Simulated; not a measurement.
## GaFe: geometry relaxation (part 1 of 2)

System: GaFe (R-3m, 2 atoms in the cell).
Method: DFT PBE, scalar-relativistic, plane waves, PAW, spin-polarised.

The structure was made by a generator, so it may or may not be a known phase. Figures and captions count atoms from 1; the log counts them from 0 in places.

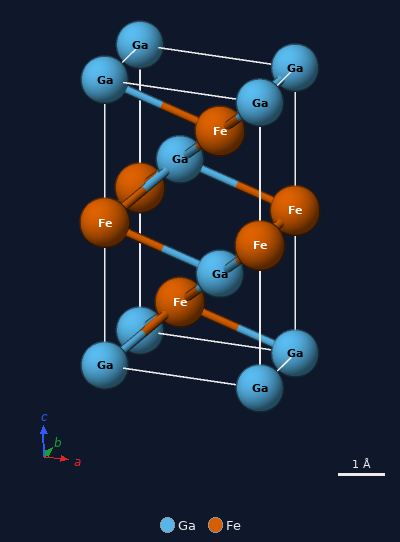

*The input geometry (ball-and-stick view of the cell 3 times as large as that of the calculation, set on its symmetry axes, seen slightly off an axis).*

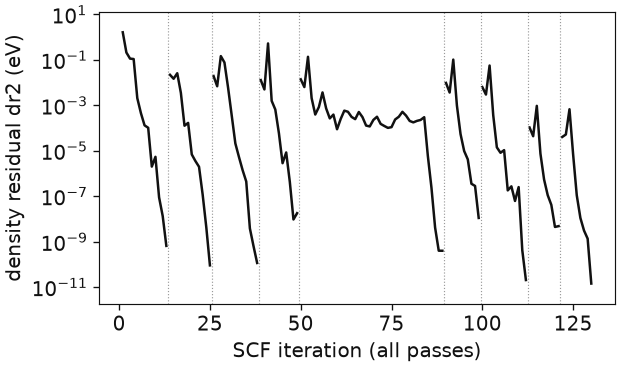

*Convergence of the self-consistent field: density residual dr2 against the SCF iteration. The dotted lines part the SCF passes of the relaxation: geometry steps, rejected trials and re-solves on a re-selected basis.*

The 9 passes take 9 to 40 iterations each, 130 in all.

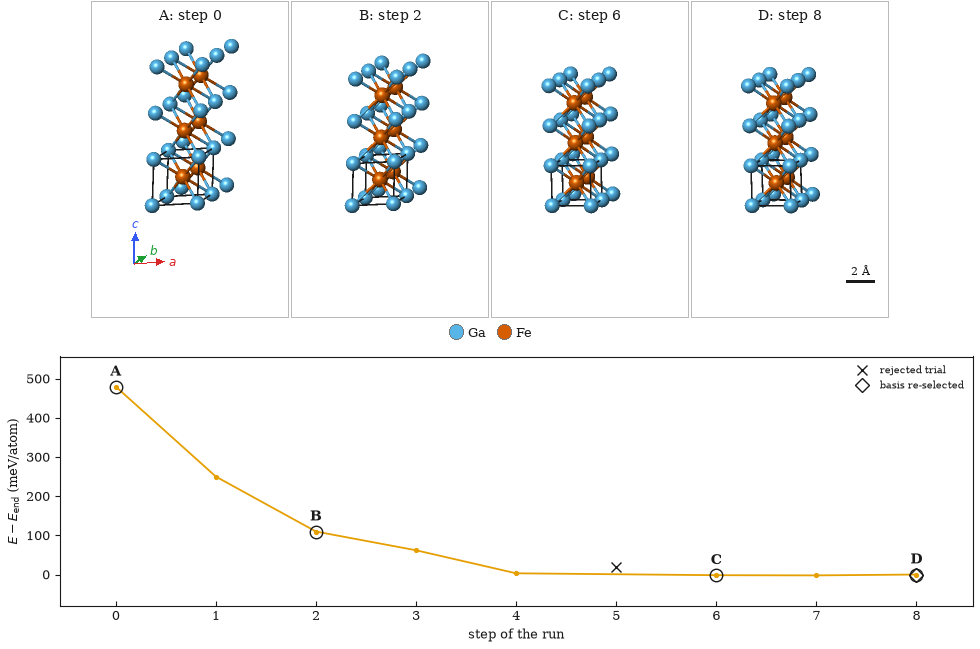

*Frames of the relaxation (ball-and-stick view of the cell of the calculation, repeated 1 × 2 × 3, seen slightly off an axis) above the curves, on which the letters mark them (the first geometry is step 0 here and step 1 in the log).*

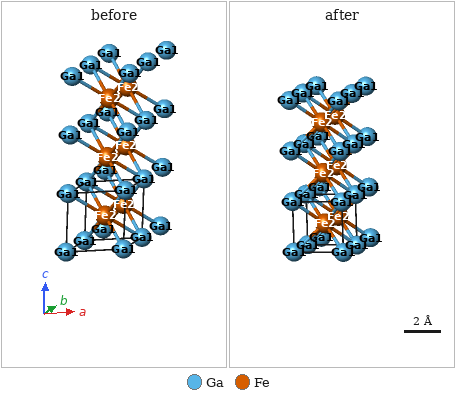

*Before (left) and after (right) the relaxation, at one scale (ball-and-stick view of the cell of the calculation, repeated 1 × 2 × 3, seen slightly off an axis).*

The energy falls by 482 meV per atom in 7 geometry steps. All forces vanish by symmetry, so only the cell relaxes. The pressure goes from −16.75 to 0.15 GPa. The line search rejected the trial step at point 5 (counted from 0) and went back. No atom moves by more than 0.005 Å relative to the cell. Cell: a = b = c 3.339 → 2.895 Å (−13.3 %), α 83.7° → 90.0°, β 83.7° → 90.0°, γ 83.7° → 90.0°. Volume −33.7 %. Among the contacts that change: Ga1–Fe2 3.192 → 2.509 Å. Among the angles that change: Fe2–Ga1–Fe2 73.7° → 70.5°, Fe2–Ga1–Fe2 106.3° → 109.5°, Ga1–Fe2–Ga1 106.3° → 109.5°. The space group (tolerance 0.01 Å) goes from R-3m (No. 166) to Pm-3m (No. 221). A last SCF at the same geometry on a re-selected plane-wave basis shifts the energy by +2.2 meV per atom. (Atoms are counted from 1 in the order of the input.)

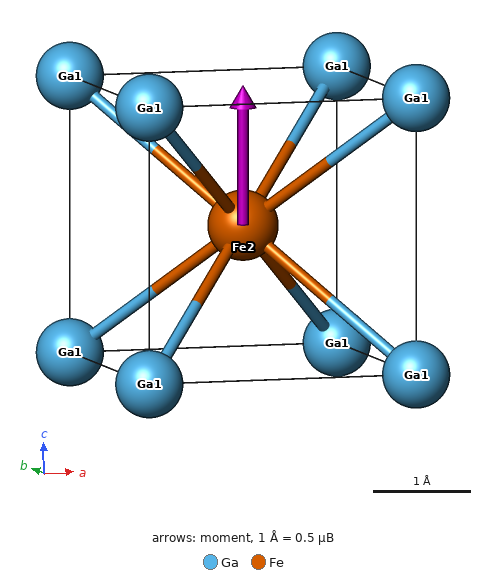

*Magnetic moments of the sites as pink arrows (ball-and-stick view of the cell of the calculation, seen slightly off an axis; atoms are numbered from 1 in the order of the input); small moments hardly show. The run is collinear, so the axis drawn is arbitrary.*

Site moments: Fe2 (0.74 μB). They are counted near the atoms and needn't add up to the moment of the cell.

These pictures come from the run below.

### Input file
```yaml
crystal:
  lattice:
    - [2.22791166, 1.28628539, 2.12797432]
    - [-2.22791166, 1.28628539, 2.12797432]
    - [0.0, -2.57257079, 2.12797432]
  atoms:
    - { symbol: Ga, position: [0.0, 0.0, 0.0] }
    - { symbol: Fe, position: [0.5, 0.5, 0.5], spin: 4.0 }
basis:
  ecutwfc: 420
kpoints:
  mp_grid: { grid: [6, 6, 6] }
hamiltonian:
  xc: pbe
scf:
  occupations: { method: gaussian, width: 0.1 }
  lower_state_search: "off"
output:
  forces: true
  stress: true
  eigenvalues: true
  populations: true
magnetization:
  spin_polarized: true
relax:
  adjacent_minimum: "off"
  f_tol: 0.04
  max_steps: 70
  cell: { stress_tol: 0.4 }
```

Launched with:
```bash
dft run input.yaml --threads 1 --pin off --max-ram 2560MiB --backend cpu --events-out ev --progress --plain --runs-dir out
```

### Output
```
Engine: dft, aarch64-unknown-linux-gnu
Pseudopotentials: kind: paw
Pseudopotential: Ga, paw, valence charge 13, recommended cutoff 420 eV (normal), Ga.paw
Pseudopotential: Fe, paw, valence charge 16, recommended cutoff 420 eV (normal), Fe.paw
Functional definition: PBE
  parameter kappa = 0.804
  parameter beta = 0.06672455060314922
  exchange = pbe_x(kappa = kappa, mu = beta*pi^2/3)
  correlation = pbe_c(beta = beta)
Crystal: 2 atoms, lattice volume = 36.589 Å³
Basis set: ecut = 420 eV, 709 PW (Γ), exchange–correlation on 48×48×48 points (8 copies of the dense FFT grid, shifted against one another)
Bands: 21, of which v1, the nominal top of the filled ones, is band 15 counted from 1 (14 counted from 0)
Symmetry: 12 space group operations
Space group: R-3m (ITA 166), of the structure as read, at distance tolerance 3.3e-5 Å
Magnetic group: BNS 166.97 (UNI 1327), of the structure as read, at distance tolerance 3.3e-5 Å
k-points: 32 of 216
Non-local potential: Ga, projectors of the file, l = 0: 2, l = 1: 2, l = 2: 3, l = 3: 1
Non-local potential: Fe, projectors of the file, l = 0: 3, l = 1: 2, l = 2: 3, l = 3: 1
PAW form: soft (Blöchl's): semilocal exchange-correlation on the pseudo side does not see the compensation charge
PAW one-centre angular grid: Ga, 590 points (default); XC on 64 Gauss nodes
PAW one-centre angular grid: Fe, 590 points (default); XC on 64 Gauss nodes
Initial density: superposition of atomic densities (chi_scale 0.1, normalization cell)
Starting moments: Σ|m| = 4 μB on 1 of 2 sites
Initial wavefunctions: pseudopotential atomic-orbital guess
Functional: x = pbe(κ = 0.804, μ = 0.2195149727645171), c = pbe(β = 0.06672455060314922)
SCF iter   1: F=—  HF=-8262.682382 eV  |F-HF|=—  |Δ(HF+E_count)|=         —  Δρ=8.32e-2 (↑3.06e-2 ↓8.32e-2)  dr2=1.64e0  dr2_m=9.87e-1  M=2.697 μB ∫|m|=3.022 μB  β_m=0.30  ethr=3.10e-3  ⟨swp⟩=4.8  Hψ=5251  notcnv=0
preconditioner: auto → Kerker (q_TF=auto, 2.625 Å⁻¹)  [metal: Δε(μ)=0.011 eV  Ē_g=13.154 eV  σ=0.100 eV  W_gap=0.06  n_scr=12 (ndim 8)  ℏωp=28.1 eV  f_vac=0.000  D(μ)=2.53/eV (n_scr^D=26)]
spin=Collinear: Kerker preconditioning applied to the charge; magnetization (m = ρ↑ − ρ↓) channel mixes plain (no charge-response kernel on spin).
SCF iter   2: F=—  HF=-8262.501832 eV  |F-HF|=—  |Δ(HF+E_count)|=   1.81e-1  Δρ=5.22e-2 (↑5.22e-2 ↓3.17e-2)  dr2=2.11e-1  dr2_m=5.40e-1  M=2.962 μB ∫|m|=3.335 μB  β_m=0.30  ethr=3.10e-3  ⟨swp⟩=2.3  Hψ=2400  notcnv=0  defer=91
Mixer restart at iter 2: flushing history
spin-set hold released at iteration 2 (the charge has settled, or the pull on large starting moments outlasts its swing): the magnetisation degrees of freedom join the quasi-Newton model from the next iteration; the mixer history was flushed
SCF iter   3: F=—  HF=-8262.548973 eV  |F-HF|=—  |Δ(HF+E_count)|=   4.71e-2  Δρ=3.76e-2 (↑3.35e-2 ↓3.76e-2)  dr2=1.14e-1  dr2_m=4.00e-1  M=2.835 μB ∫|m|=3.225 μB  β_m=0.65  ethr=7.27e-4  ⟨swp⟩=2.1  Hψ=1905  notcnv=0  defer=88
SCF iter   4: F=—  HF=-8262.627388 eV  |F-HF|=—  |Δ(HF+E_count)|=   7.84e-2  Δρ=2.34e-2 (↑2.34e-2 ↓6.83e-3)  dr2=1.09e-1  dr2_m=5.84e-2  M=2.801 μB ∫|m|=3.215 μB  β_m=0.80  ethr=3.94e-4  ⟨swp⟩=2.1  Hψ=1967  notcnv=0  defer=90
SCF iter   5: F=—  HF=-8262.627153 eV  |F-HF|=—  |Δ(HF+E_count)|=   2.35e-4  Δρ=1.97e-3 (↑1.54e-3 ↓1.97e-3)  dr2=2.08e-3  dr2_m=5.58e-4  M=2.696 μB ∫|m|=3.096 μB  β_m=0.82  ethr=3.76e-4  ⟨swp⟩=2.9  Hψ=2759  notcnv=0  defer=93
SCF iter   6: F=—  HF=-8262.627670 eV  |F-HF|=—  |Δ(HF+E_count)|=   5.17e-4  Δρ=1.39e-3 (↑7.01e-4 ↓1.39e-3)  dr2=4.54e-4  dr2_m=1.65e-4  M=2.697 μB ∫|m|=3.097 μB  β_m=0.83  ethr=7.16e-6  ⟨swp⟩=2.0  Hψ=1809  notcnv=0  defer=93
SCF iter   7: F=—  HF=-8262.627869 eV  |F-HF|=—  |Δ(HF+E_count)|=   2.00e-4  Δρ=7.95e-4 (↑6.17e-4 ↓7.95e-4)  dr2=1.32e-4  dr2_m=9.19e-5  M=2.698 μB ∫|m|=3.094 μB  β_m=0.92  ethr=1.57e-6  ⟨swp⟩=2.1  Hψ=1961  notcnv=0  defer=93
SCF iter   8: F=—  HF=-8262.628087 eV  |F-HF|=—  |Δ(HF+E_count)|=   2.18e-4  Δρ=4.97e-4 (↑2.84e-4 ↓4.97e-4)  dr2=1.03e-4  dr2_m=1.54e-5  M=2.697 μB ∫|m|=3.090 μB  β_m=0.96  ethr=4.57e-7  ⟨swp⟩=2.0  Hψ=2204  notcnv=0  defer=93
SCF iter   9: F=—  HF=-8262.628136 eV  |F-HF|=—  |Δ(HF+E_count)|=   4.86e-5  Δρ=1.53e-4 (↑4.80e-5 ↓1.53e-4)  dr2=2.02e-6  dr2_m=2.58e-6  M=2.697 μB ∫|m|=3.090 μB  β_m=0.97  ethr=3.55e-7  ⟨swp⟩=2.4  Hψ=1782  notcnv=0  defer=93
SCF iter  10: F=—  HF=-8262.628140 eV  |F-HF|=—  |Δ(HF+E_count)|=   4.33e-6  Δρ=7.58e-5 (↑7.28e-5 ↓7.58e-5)  dr2=5.43e-6  dr2_m=3.90e-7  M=2.697 μB ∫|m|=3.090 μB  β_m=0.99  ethr=6.97e-9  ⟨swp⟩=2.0  Hψ=2203  notcnv=0  defer=93
SCF iter  11: F=—  HF=-8262.628141 eV  |F-HF|=—  |Δ(HF+E_count)|=   7.92e-7  Δρ=1.88e-5 (↑8.93e-6 ↓1.88e-5)  dr2=8.95e-8  dr2_m=3.27e-8  M=2.697 μB ∫|m|=3.089 μB  β_m=0.91  ethr=3.45e-10  ⟨swp⟩=7.1  Hψ=6111  notcnv=0
iter 12 did not close the SCF: its close was put off until two iterations running show no level that it waits for move by more than its bar (scf_convergence_deferred on its scf_iter line)
SCF iter  12: F=-8262.628141 eV  HF=-8262.628141 eV  |F-HF|=3.41e-9  |Δ(HF+E_count)|=   4.66e-8  Δρ=1.02e-5 (↑4.10e-6 ↓1.02e-5)  dr2=1.34e-8  dr2_m=1.55e-8  M=2.697 μB ∫|m|=3.089 μB  β_m=0.90  ethr=3.09e-10  ⟨swp⟩=4.7  Hψ=5074  notcnv=0
SCF iter  13: F=-8262.628141 eV  HF=-8262.628141 eV  |F-HF|=5.77e-10  |Δ(HF+E_count)|=   7.05e-9  Δρ=3.09e-6 (↑2.32e-6 ↓3.09e-6)  dr2=6.55e-10  dr2_m=2.26e-9  M=2.697 μB ∫|m|=3.089 μB  ethr=4.63e-11  ⟨swp⟩=1.8  Hψ=3834  notcnv=0
SCF 1 converged in 13 iterations: F = -8262.628141 eV  dr2 = 6.55e-10
  greatest PAW one-centre occupation: 1.003 electrons in one spin orbital (limit 2), on the Fe atom at site 1 (counted from 0), in its partial waves of l = 1
relax step   1: F+E_penalty+E_count = -8262.62814118 eV  Δ(F+E_penalty+E_count) = +0.000e0 eV  max|allowed force component| = 5.101e-29 eV/Å  Δτ_max = 0.0000 Å  P = -16.747 GPa  Ω = 36.589 Å³  (13 SCF iters, dr2 threshold 1.00e-7 eV, accepted)
Crystal: 2 atoms, lattice volume = 31.774 Å³
Basis set: ecut = 420 eV, 625 PW (Γ), exchange–correlation on 48×48×48 points (8 copies of the dense FFT grid, shifted against one another)
Initial density: handed on by an earlier stage of this run
Starting moments: Σ|m| = 4 μB on 1 of 2 sites; this step starts from the density that it was given
Initial wavefunctions: those handed on with the density
iter 1 solved again at ethr=7.41e-5 eV; its pass at ethr=3.10e-3 eV (dr2=2.15e-2 eV) is discarded
```

Time and hardware: the PBE cell relaxation behind this (2 atoms in its input) needed 53 s of wall time on one thread of Arm Neoverse V2, with a peak memory of 0.41 GiB. The host was shared with other jobs. The program was a development build.
